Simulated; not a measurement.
# Dielectric response of BeS (110) films, part 2 of 5

Wanted: ε of zincblende BeS (110) by finite fields on slabs, and the band edges against the vacuum where run.

Plane-wave DFT, PBEsol, built-in PAW (set soft_1); PAW set soft_1 (the session's first sound run).

So far, gap on the k-mesh (eV): step 2 (relaxation, 10 atoms, units 5) 2.56.

## 3. The relaxed film, single point, 10 atoms, units 5

The film was relaxed beforehand; a single point on the relaxed positions gives its levels and potential.

Input file input.yaml:

```yaml
crystal:
  lattice:
    - [3.44361002, 0.0, 0.0]
    - [0.0, 4.87, 0.0]
    - [0.0, 0.0, 24.8872200488]
  atoms:
    - { symbol: Be, position: [0.5, 0.5527433998, 0.3787817926] }
    - { symbol: S, position: [0.0, 0.7454396084, 0.3593753287] }
    - { symbol: Be, position: [0.0, -0.0169625205, 0.4292308551] }
    - { symbol: S, position: [0.5, 0.2323123172, 0.4313043791] }
    - { symbol: Be, position: [0.5, 0.4852950975, 0.5000000005] }
    - { symbol: S, position: [0.0, 0.7376390895, 0.4999999989] }
    - { symbol: Be, position: [0.0, -0.0169624653, 0.5707691441] }
    - { symbol: S, position: [0.5, 0.2323123654, 0.5686956191] }
    - { symbol: Be, position: [0.5, 0.5527434391, 0.6212182089] }
    - { symbol: S, position: [0.0, 0.7454396688, 0.640624673] }
kpoints:
  mp_grid: { grid: [8, 6, 1] }
hamiltonian:
  xc: pbesol
  pseudopotentials: { kind: paw, paw: { folder: soft_1 }, xc_functional: pbe }
scf:
  occupations: { method: fixed }
  convergence: { dr2_threshold: 1.0e-09 }
efield:
  axis: 3
  dipole_correction: true
  ramp_position: 0.97
  ramp_width: 0.06
output:
  eigenvalues: true
  write_potential: true
  write_density: true
  volumetric_format: npy
```

On the command line:

```sh
dft run input.yaml --threads 4 --pin off --max-ram 8192MiB --backend cpu --events-out ev --progress --plain --runs-dir out
```

Numbers of over 12 decimals in the logs are rounded to 6 here.

Log:

```text
[...]
Crystal: 10 atoms, lattice volume = 417.368 Å³
Basis set: ecut = 420 eV, 8097 PW (Γ)
Bands: 30, of which v1, the nominal top of the filled ones, is band 20 counted from 1 (19 counted from 0)
Symmetry: 2 space group operations
k-points: 20 of 48 (time reversal used)
[...]
SCF iter   1: F=—  HF=-4886.865960 eV  |F-HF|=—  |Δ(HF+E_count)|=         —  Δρ=2.74e-2  dr2=3.90e0  ethr=3.10e-3  p=-0.000 e·Å  D=-1.52e-14 V/Å  ΔV_dip=0.00 eV  dr2_dipole=1.56e-13  V_vac-E_F(+/−)=8.39/8.39 eV  ⟨swp⟩=7.1  Hψ=3465  notcnv=0  defer=151
[...]
SCF iter  11: F=-4885.615006 eV  HF=-4885.615006 eV  |F-HF|=1.06e-10  |Δ(HF+E_count)|=  1.27e-11  Δρ=2.17e-7  dr2=4.25e-10  ethr=2.50e-12  p=-0.000 e·Å  D=-1.43e-6 V/Å  ΔV_dip=0.00 eV  dr2_dipole=8.89e-11  V_vac-E_F(+/−)=6.55/6.55 eV  ⟨swp⟩=21.1  Hψ=5088  notcnv=0
SCF 1 converged in 11 iterations: F = -4885.615006 eV  dr2 = 4.25e-10
[...]
SCF converged after 11 iterations
Free energy (F): -4885.615006 eV
[...]
Internal energy: -4885.615006 eV  (E = F + TS)
E sigma→0 (E₀):  -4885.615006 eV
Fermi energy:    -2.555688 eV
Dipole field:    D = 0.000007 V/Å  (p = 0.000017 e·Å, saw-weighted, corrected)
Work function:   Φ+ = 6.5490 eV   Φ− = 6.5492 eV
[...]
--- Band table (eV; the first three rows and the last of 20) ---
  k-point 0: bands = [... 16 lower, -2.9138, -2.8655, -2.6996, -2.5557, 0.8726, 2.0979, 2.2035, 2.6839, ... 6 higher]
  k-point 1: bands = [... 16 lower, -3.0283, -2.9653, -2.7964, -2.7114, 1.0521, 2.2168, 2.3473, 2.6286, ... 6 higher]
  k-point 2: bands = [... 16 lower, -3.3463, -3.3290, -3.1549, -2.7238, 1.4925, 2.4324, 2.4335, 2.8456, ... 6 higher]
  k-point 19: bands = [... 16 lower, -3.9190, -3.8989, -3.1475, -2.9044, 1.5524, 1.9724, 3.3835, 3.4604, ... 6 higher]
```

It took 8.6 s on 4 threads of Arm Neoverse V2, shared host; peak memory 0.78 GiB.

Numbers from this step:

```
dipole along the normal : 1.70e-5 e·Å
```

Running mean over 1.722 Å of the planar mean; the ramp of the sawtooth is left out. The electron's electrostatic potential energy less the highest filled level by z:

```
z (Å)  electron's electrostatic potential energy less the highest filled level (eV)
    4                                                                          6.55
    6                                                                          6.54
    8                                                                          3.50
   10                                                                         -3.43
   12                                                                         -2.69
   14                                                                         -3.00
   16                                                                         -1.29
   18                                                                          6.41
   20                                                                          6.55
```

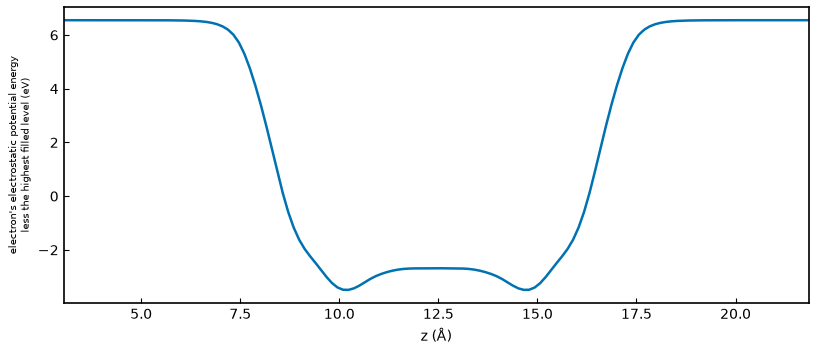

Electron's electrostatic potential energy less the highest filled level against z.

The gap is 2.56 eV, with the valence edge 6.55 eV and the conduction edge 3.99 eV under the upper vacuum level.

## 4. Single point, 10 atoms, units 5, field 0.1 V/Å

A sawtooth potential applies the field, turning back in the middle of the vacuum. With the dipole correction the typed value is the field outside the slab. The induced dipole is small, so the SCF threshold is tight.

Changes to input.yaml since step 3:

```diff
@@ -23,3 +23,3 @@
   occupations: { method: fixed }
-  convergence: { dr2_threshold: 1.0e-09 }
+  convergence: { dr2_threshold: 1.0e-10 }
 efield:
@@ -27,6 +27,6 @@
   dipole_correction: true
-  ramp_position: 0.97
-  ramp_width: 0.06
+  ramp_position: 0.952
+  ramp_width: 0.0959
+  amplitude: 0.1
 output:
-  eigenvalues: true
   write_potential: true
```

Log:

```text
[...]
Crystal: 10 atoms, lattice volume = 417.368 Å³
Basis set: ecut = 420 eV, 8097 PW (Γ)
Bands: 30, of which v1, the nominal top of the filled ones, is band 20 counted from 1 (19 counted from 0)
Symmetry: 2 space group operations
k-points: 20 of 48 (time reversal used)
[...]
SCF iter   1: F=—  HF=-4886.869977 eV  |F-HF|=—  |Δ(HF+E_count)|=         —  Δρ=2.74e-2  dr2=3.90e0  ethr=3.10e-3  p=0.082 e·Å  D=3.54e-2 V/Å  ΔV_dip=-0.88 eV  dr2_dipole=7.60e-4  V_vac-E_F(+/−)=9.00/7.70 eV  ⟨swp⟩=7.1  Hψ=3415  notcnv=0  defer=152
[...]
SCF iter  12: F=-4885.618512 eV  HF=-4885.618512 eV  |F-HF|=9.09e-12  |Δ(HF+E_count)|=  5.58e-10  Δρ=8.10e-8  dr2=3.65e-11  ethr=1.00e-12  p=0.070 e·Å  D=3.04e-2 V/Å  ΔV_dip=-0.76 eV  dr2_dipole=6.39e-12  V_vac-E_F(+/−)=7.23/5.80 eV  ⟨swp⟩=23.1  Hψ=5060  notcnv=0
SCF 1 converged in 12 iterations: F = -4885.618512 eV  dr2 = 3.65e-11
[...]
SCF converged after 12 iterations
[...]
Free energy (F): -4885.618512 eV
[...]
Internal energy: -4885.618512 eV  (E = F + TS)
E sigma→0 (E₀):  -4885.618512 eV
Fermi energy:    -2.553182 eV
Dipole field:    D = 0.030395 V/Å  (p = 0.070106 e·Å, saw-weighted, corrected)
Work function:   not extracted (applied field tilts the vacuum); planar V_es + V_field profile in the machine report
[...]
--- Band table (eV; the first three rows and the last of 20) ---
  k-point 0: bands = [... 16 lower, -2.9149, -2.8722, -2.6916, -2.5532, 0.8713, 2.0976, 2.1874, 2.6839, ... 6 higher]
  k-point 1: bands = [... 16 lower, -3.0302, -2.9691, -2.7926, -2.7058, 1.0506, 2.2159, 2.3271, 2.6382, ... 6 higher]
  k-point 2: bands = [... 16 lower, -3.3593, -3.3088, -3.1578, -2.7194, 1.4902, 2.3999, 2.4561, 2.8477, ... 6 higher]
  k-point 19: bands = [... 16 lower, -3.9400, -3.8802, -3.1523, -2.8968, 1.5437, 1.9801, 3.3805, 3.4594, ... 6 higher]
```

Wall time 8.1 s (4 threads); peak memory 0.76 GiB; 31 s of CPU time.

Numbers from this step:

```
gap on the k-mesh       : 2.553 eV
dipole along the normal : 0.07011 e·Å
```

The dipole is 0.0701 e·Å, and the gap on the mesh 2.553 eV.

## 5. Single point, 10 atoms, units 5, field -0.1 V/Å

Changes to input.yaml since step 4:

```diff
@@ -29,3 +29,3 @@
   ramp_width: 0.0959
-  amplitude: 0.1
+  amplitude: -0.1
 output:
```

Log:

```text
[...]
Crystal: 10 atoms, lattice volume = 417.368 Å³
Basis set: ecut = 420 eV, 8097 PW (Γ)
Bands: 30, of which v1, the nominal top of the filled ones, is band 20 counted from 1 (19 counted from 0)
Symmetry: 2 space group operations
k-points: 20 of 48 (time reversal used)
[...]
k-point 0: bands = [... 16 lower, -2.9151, -2.8723, -2.6918, -2.5534, 0.8711, 2.0974, 2.1873, 2.6837, ... 6 higher]
  k-point 1: bands = [... 16 lower, -3.0304, -2.9693, -2.7928, -2.7060, 1.0504, 2.2157, 2.3270, 2.6380, ... 6 higher]
  k-point 2: bands = [... 16 lower, -3.3595, -3.3090, -3.1580, -2.7196, 1.4900, 2.3997, 2.4559, 2.8475, ... 6 higher]
  k-point 19: bands = [... 16 lower, -3.9401, -3.8804, -3.1525, -2.8970, 1.5435, 1.9799, 3.3803, 3.4592, ... 6 higher]
[key lines of the parts left out:]
SCF converged after 12 iterations
Free energy (F): -4885.618512 eV
Fermi energy:    -2.553355 eV
Dipole field:    D = -0.030395 V/Å  (p = -0.070106 e·Å, saw-weighted, corrected)
```

Elapsed: 8 s, on 4 threads; peak memory 0.76 GiB; 31 s of CPU time.

The dipole is -0.0701 e·Å, and the gap on the mesh 2.553 eV.

## 6. Response with the atoms held, 10 atoms, units 5

This step: plane-wave DFT, PBEsol, built-in PAW (set soft_1); response to a field along the normal, atoms held; PAW set soft_1.

The two fields give this film's response with the atoms held: the electronic part.

Numbers from this step:

```
equivalent conductor thickness p/(ε₀AE) : 7.564 Å
distance between the outer atoms        : 7.000 Å
thickness                               : 8.609 Å
```

Local field over the applied field, running mean. From the potentials at -0.1 and 0.1 V/Å; running mean over 1.722 Å, taken twice. Table of local field over applied field by z:

```
z (Å)  local field over applied field
    5                           0.997
    6                           0.976
    7                           0.853
    8                           0.555
    9                           0.261
   10                           0.169
   11                           0.181
   12                           0.178
   13                           0.179
   14                           0.180
   15                           0.171
   16                           0.285
   17                           0.595
   18                           0.876
   19                           0.981
   20                           0.998
```

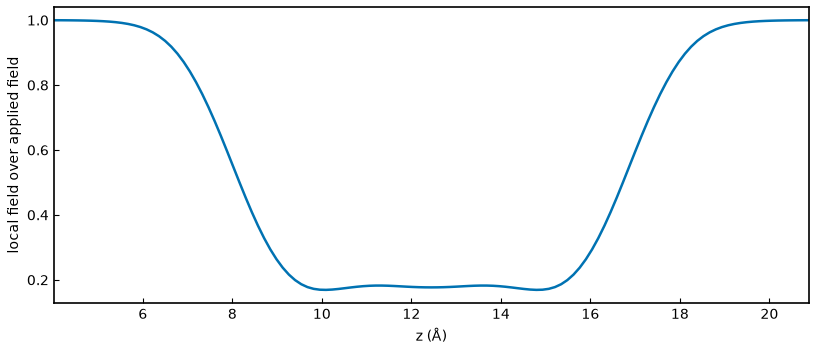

Local field over applied field against z.

The induced electron density oscillates, so the rows of the table below give means over windows of 1.8 Å about each position, cut where the curve ends. Its maxima inside the range that stand out by 2 % of the span (Å: e/Å³ per V/Å): 8.0: 0.00311, 11.2: 8.0e-4, 12.9: 6.6e-4, 14.7: 0.00101. Its minima: 10.2: -0.00101, 12.0: -6.6e-4, 13.7: -8.0e-4, 16.9: -0.00311.

Electrons, planar mean, per unit field. Induced electron density against z; means over each step:

```
z (Å)  induced electron density (e/Å³ per V/Å)
 4.91                                   1.5e-5
 6.71                                   7.4e-4
 8.51                                  0.00191
10.31                                  -1.8e-4
12.11                                   9.7e-5
13.91                                   4.9e-5
15.71                                  -8.1e-4
17.51                                 -0.00175
19.31                                  -7.3e-5
```

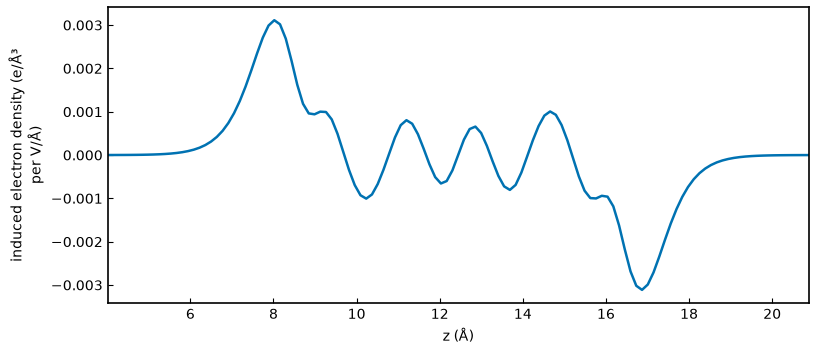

Induced electron density, plotted against z.

By hand: between -0.1 and 0.1 V/Å the dipole changes by 0.1402 e·Å, a slope of 0.7011 e·Å²/V. A perfect conductor of thickness t has p = ε₀AEt, so t = 180.95 × 0.7011 / 16.770 = 7.56 Å (e/ε₀ = 180.95 V·Å, A in Å²).

The induced dipole is that of a conductor 7.56 Å thick.

## 7. Field on, atoms free, 10 atoms, field 0.05 V/Å

This step: plane-wave DFT, PBEsol, built-in PAW (set soft_1); PAW set soft_1.

Now the atoms may follow the field. A weak field makes forces of meV/Å to tens of meV/Å, so the force tolerance is set well below the usual one.

Changes to input.yaml since step 5:

```diff
@@ -27,5 +27,8 @@
   dipole_correction: true
-  ramp_position: 0.952
-  ramp_width: 0.0959
-  amplitude: -0.1
+  ramp_position: 0.97
+  ramp_width: 0.06
+  amplitude: 0.05
+relax:
+  f_tol: 0.0006
+  max_steps: 70
 output:
```

Log:

```text
[...]
Crystal: 10 atoms, lattice volume = 417.368 Å³
Basis set: ecut = 420 eV, 8097 PW (Γ), exchange–correlation on 48×72×360 points (8 copies of the dense FFT grid, shifted against one another)
Bands: 30, of which v1, the nominal top of the filled ones, is band 20 counted from 1 (19 counted from 0)
Symmetry: 2 space group operations
k-points: 20 of 48 (time reversal used)
[...]
SCF iter   1: F=—  HF=-4886.866823 eV  |F-HF|=—  |Δ(HF+E_count)|=         —  Δρ=2.74e-2  dr2=3.90e0  ethr=3.10e-3  p=0.041 e·Å  D=1.77e-2 V/Å  ΔV_dip=-0.44 eV  dr2_dipole=1.90e-4  V_vac-E_F(+/−)=8.72/8.02 eV  ⟨swp⟩=7.0  Hψ=3378  notcnv=0  defer=154
[...]
SCF iter  12: F=-4885.615736 eV  HF=-4885.615736 eV  |F-HF|=3.18e-11  |Δ(HF+E_count)|=  5.50e-10  Δρ=7.78e-8  dr2=3.14e-11  ethr=1.00e-12  p=0.035 e·Å  D=1.52e-2 V/Å  ΔV_dip=-0.38 eV  dr2_dipole=2.97e-12  V_vac-E_F(+/−)=6.91/6.15 eV  ⟨swp⟩=8.8  Hψ=3493  notcnv=0
SCF 1 converged in 12 iterations: F = -4885.615736 eV  dr2 = 3.14e-11
[...]
relax step   1: F+E_penalty+E_count = -4885.61573575 eV  Δ(F+E_penalty+E_count) = +0.000e0 eV  max|allowed force component| = 1.635e-2 eV/Å  Δτ_max = 0.0000 Å  (12 SCF iters, accepted)
[...]
SCF iter   7: F=-4885.615780 eV  HF=-4885.615780 eV  |F-HF|=6.91e-11  |Δ(HF+E_count)|=  1.36e-10  Δρ=1.38e-7  dr2=6.78e-11  ethr=1.00e-12  p=0.036 e·Å  D=1.58e-2 V/Å  ΔV_dip=-0.39 eV  dr2_dipole=1.25e-12  V_vac-E_F(+/−)=6.90/6.16 eV  ⟨swp⟩=8.4  Hψ=3345  notcnv=0
SCF 2 converged in 7 iterations: F = -4885.615780 eV  dr2 = 6.78e-11
relax step   2: F+E_penalty+E_count = -4885.61577995 eV  Δ(F+E_penalty+E_count) = -4.421e-5 eV  max|allowed force component| = 7.292e-3 eV/Å  Δτ_max = 0.0014 Å  (7 SCF iters, accepted)
SCF iter   1: F=—  HF=-4885.615772 eV  |F-HF|=—  |Δ(HF+E_count)|=         —  Δρ=5.74e-5  dr2=2.45e-5  ethr=5.04e-7  p=0.036 e·Å  D=1.58e-2 V/Å  ΔV_dip=-0.39 eV  dr2_dipole=5.66e-6  V_vac-E_F(+/−)=6.90/6.16 eV  ⟨swp⟩=3.4  Hψ=1543  notcnv=0  defer=159
[...]
SCF iter   7: F=-4885.615791 eV  HF=-4885.615791 eV  |F-HF|=1.82e-11  |Δ(HF+E_count)|=  1.31e-10  Δρ=6.07e-8  dr2=1.42e-11  ethr=1.00e-12  p=0.037 e·Å  D=1.62e-2 V/Å  ΔV_dip=-0.40 eV  dr2_dipole=8.58e-15  V_vac-E_F(+/−)=6.90/6.16 eV  ⟨swp⟩=8.0  Hψ=3219  notcnv=0
SCF 3 converged in 7 iterations: F = -4885.615791 eV  dr2 = 1.42e-11
relax step   3: F+E_penalty+E_count = -4885.61579077 eV  Δ(F+E_penalty+E_count) = -1.082e-5 eV  max|allowed force component| = 1.656e-3 eV/Å  Δτ_max = 0.0013 Å  (7 SCF iters, accepted)
SCF iter   1: F=—  HF=-4885.615768 eV  |F-HF|=—  |Δ(HF+E_count)|=         —  Δρ=1.14e-5  dr2=5.27e-7  ethr=3.16e-8  p=0.037 e·Å  D=1.62e-2 V/Å  ΔV_dip=-0.40 eV  dr2_dipole=5.35e-10  V_vac-E_F(+/−)=6.90/6.16 eV  ⟨swp⟩=2.6  Hψ=1393  notcnv=0  defer=122
[...]
SCF iter   5: F=-4885.615791 eV  HF=-4885.615791 eV  |F-HF|=1.27e-11  |Δ(HF+E_count)|=  9.82e-11  Δρ=1.26e-7  dr2=5.66e-11  ethr=1.00e-12  p=0.037 e·Å  D=1.61e-2 V/Å  ΔV_dip=-0.40 eV  dr2_dipole=4.02e-12  V_vac-E_F(+/−)=6.90/6.16 eV  ⟨swp⟩=8.2  Hψ=3300  notcnv=0
SCF 4 converged in 5 iterations: F = -4885.615791 eV  dr2 = 5.66e-11
relax step   4: F+E_penalty+E_count = -4885.61579118 eV  Δ(F+E_penalty+E_count) = -4.042e-7 eV  max|allowed force component| = 4.442e-4 eV/Å  Δτ_max = 0.0003 Å  (5 SCF iters, accepted)
NSCF: frozen V_eff on 20 k-points
[...]
SCF converged after 5 iterations
[...]
Free energy (F): -4885.615791 eV
[...]
Internal energy: -4885.615791 eV  (E = F + TS)
E sigma→0 (E₀):  -4885.615791 eV
Fermi energy:    -2.555166 eV
Dipole field:    D = 0.016150 V/Å  (p = 0.037250 e·Å, saw-weighted, corrected)
Work function:   not extracted (applied field tilts the vacuum); planar V_es + V_field profile in the machine report
[...]
--- Forces (eV/Å), atoms counted from 1 ---
  atom   1  Be     0.00000000     0.00010876    -0.00013428
  atom   2  S     -0.00000000     0.00004028    -0.00002187
  atom   3  Be    -0.00000000    -0.00007890     0.00003985
  atom   4  S      0.00000000    -0.00025157     0.00003062
  atom   5  Be    -0.00000000    -0.00002527    -0.00018835
  atom   6  S      0.00000000     0.00009219     0.00044412
  atom   7  Be    -0.00000000     0.00003559     0.00005156
  atom   8  S      0.00000000     0.00022455    -0.00002528
  atom   9  Be     0.00000000    -0.00014403    -0.00017742
  atom  10  S     -0.00000000    -0.00000188    -0.00001949
  max |Σ_I F_I| component: 5.29e-7 eV/Å
--- Band table (eV; the first three rows and the last of 20) ---
  k-point 0: bands = [... 16 lower, -2.9138, -2.8669, -2.6985, -2.5552, 0.8724, 2.0977, 2.2009, 2.6829, ... 6 higher]
  k-point 1: bands = [... 16 lower, -3.0283, -2.9662, -2.7958, -2.7107, 1.0518, 2.2166, 2.3440, 2.6292, ... 6 higher]
  k-point 2: bands = [... 16 lower, -3.3492, -3.3250, -3.1557, -2.7235, 1.4920, 2.4233, 2.4403, 2.8457, ... 6 higher]
  k-point 19: bands = [... 16 lower, -3.9215, -3.8965, -3.1485, -2.9030, 1.5516, 1.9735, 3.3834, 3.4601, ... 6 higher]
--- Relaxed structure (4 steps of the walk, 4 accepted, 0 SCFs on fresh bases) ---
  F+E_penalty+E_count = -4885.61579118 eV   max|allowed force component| = 4.442e-4 eV/Å
  atoms:
    - { symbol: Be, position: [0.5, 0.552754, 0.378838] }
    - { symbol: S, position: [0, 0.745371, 0.359335] }
    - { symbol: Be, position: [0, -0.016981, 0.429246] }
    - { symbol: S, position: [0.5, 0.232249, 0.431291] }
    - { symbol: Be, position: [0.5, 0.485237, 0.500027] }
    - { symbol: S, position: [0, 0.737608, 0.499956] }
    - { symbol: Be, position: [0, -0.016930, 0.570777] }
    - { symbol: S, position: [0.5, 0.232369, 0.568677] }
    - { symbol: Be, position: [0.5, 0.552717, 0.621272] }
    - { symbol: S, position: [0, 0.745605, 0.640580] }
```

The job ended after 17 s (4 threads; peak memory 0.72 GiB).

No atom moved by 0.005 Å in the relaxation.

Numbers from this step:

```
gap on the k-mesh       : 2.558 eV
dipole along the normal : 0.03725 e·Å
```

The relaxation took 4 steps and lowered the energy by 5.5e-5 eV; the largest force on the free atoms ends at 4.4e-4 eV/Å.

The dipole is 0.0373 e·Å, and the gap on the mesh 2.558 eV.

## 8. Relaxing in the field, 10 atoms, field -0.05 V/Å

The opposite sign, again from the field-free geometry; the difference of the two cancels what relaxes without a field.

Changes to input.yaml since step 7:

```diff
@@ -29,3 +29,3 @@
   ramp_width: 0.06
-  amplitude: 0.05
+  amplitude: -0.05
 relax:
```

Log:

```text
[...]
Crystal: 10 atoms, lattice volume = 417.368 Å³
Basis set: ecut = 420 eV, 8097 PW (Γ), exchange–correlation on 48×72×360 points (8 copies of the dense FFT grid, shifted against one another)
Bands: 30, of which v1, the nominal top of the filled ones, is band 20 counted from 1 (19 counted from 0)
Symmetry: 2 space group operations
k-points: 20 of 48 (time reversal used)
[...]
- { symbol: S, position: [0, 0.745605, 0.359420] }
    - { symbol: Be, position: [0, -0.016930, 0.429223] }
    - { symbol: S, position: [0.5, 0.232369, 0.431323] }
    - { symbol: Be, position: [0.5, 0.485237, 0.499973] }
    - { symbol: S, position: [0, 0.737608, 0.500044] }
    - { symbol: Be, position: [0, -0.016981, 0.570754] }
    - { symbol: S, position: [0.5, 0.232249, 0.568709] }
    - { symbol: Be, position: [0.5, 0.552754, 0.621162] }
    - { symbol: S, position: [0, 0.745371, 0.640665] }
[key lines of the parts left out:]
SCF converged after 5 iterations
Free energy (F): -4885.615791 eV
Fermi energy:    -2.555166 eV
Dipole field:    D = -0.016150 V/Å  (p = -0.037250 e·Å, saw-weighted, corrected)
```

It took 17 s on 4 threads; peak memory 0.71 GiB; 66 s of CPU time.

No atom moved by 0.005 Å in the relaxation.

The relaxation took 4 steps and lowered the energy by 5.5e-5 eV; the largest force on the free atoms ends at 4.4e-4 eV/Å.

The dipole is -0.0373 e·Å, and the gap on the mesh 2.558 eV.

## 9. Response with the atoms relaxed, 10 atoms, units 5

This step: plane-wave DFT, PBEsol, built-in PAW (set soft_1); response to a field along the normal, atoms relaxed; PAW set soft_1.

The two relaxed runs give the static response.

Numbers from this step:

```
equivalent conductor thickness p/(ε₀AE) : 8.039 Å
distance between the outer atoms        : 6.999 Å
```

Local field over the applied field, running mean. From the potentials at -0.05 and 0.05 V/Å; running mean over 1.722 Å, taken twice. Table of local field over applied field by z:

```
z (Å)  local field over applied field
    6                           0.973
    8                           0.565
   10                          0.0535
   12                           0.169
   14                           0.109
   16                           0.278
   18                           0.843
   20                           0.998
```

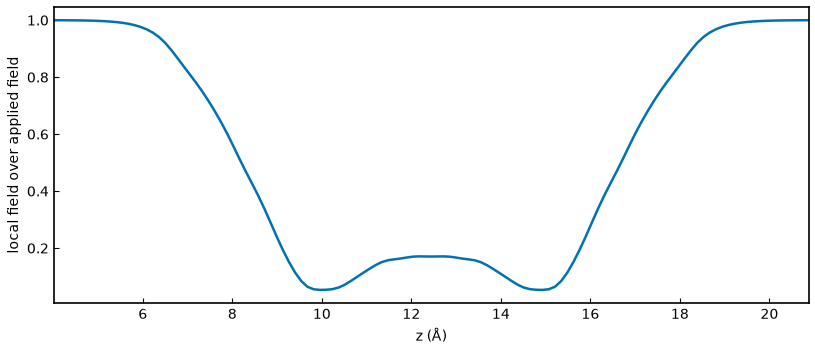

Local field over applied field against z.

The induced dipole is that of a conductor 8.04 Å thick.

(Continued in part 3 of 5.)

[Logs are printed without paths, hosts, clocks, repeated set-up lines and the standing remarks that a program may print on its own settings, such as how far it seeks lower states.]

[Hosts, paths, dates, database ids (printed as entryN), source tags and the programs' standing remarks are cut or masked in the printed files.]

[Maps of the electrostatic potential energy from the program leave out the sawtooth potential of an applied field or a dipole correction, so their vacuum need not be flat; planar profiles and work functions include it.]
